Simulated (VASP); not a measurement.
# Density of states by layer: Sc(101̄0)

A slab of 12 layers with Sc(101̄0) faces, relaxed. A PBEsol calculation by VASP (a plane-wave cutoff of 320 eV and 9 × 6 × 1 k-points). The curves give the density of states an atom of a layer. Energies come in steps of 0.2 eV.

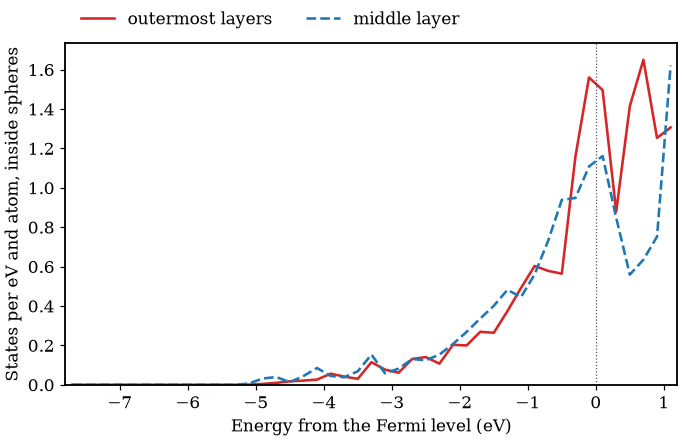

On average between 0 and 1 eV the outermost layers have 1.3 states per eV and atom, the middle layer 0.79.

Cost of the run (VASP, SCF, PBEsol, Sc, 12 atoms, k-mesh 9×6×1, cutoff 320 eV): 3.3 min of wall time on 4 MPI ranks of Intel Xeon Platinum 8259CL at 2.50GHz (Skylake/Cascade Lake), shared host.
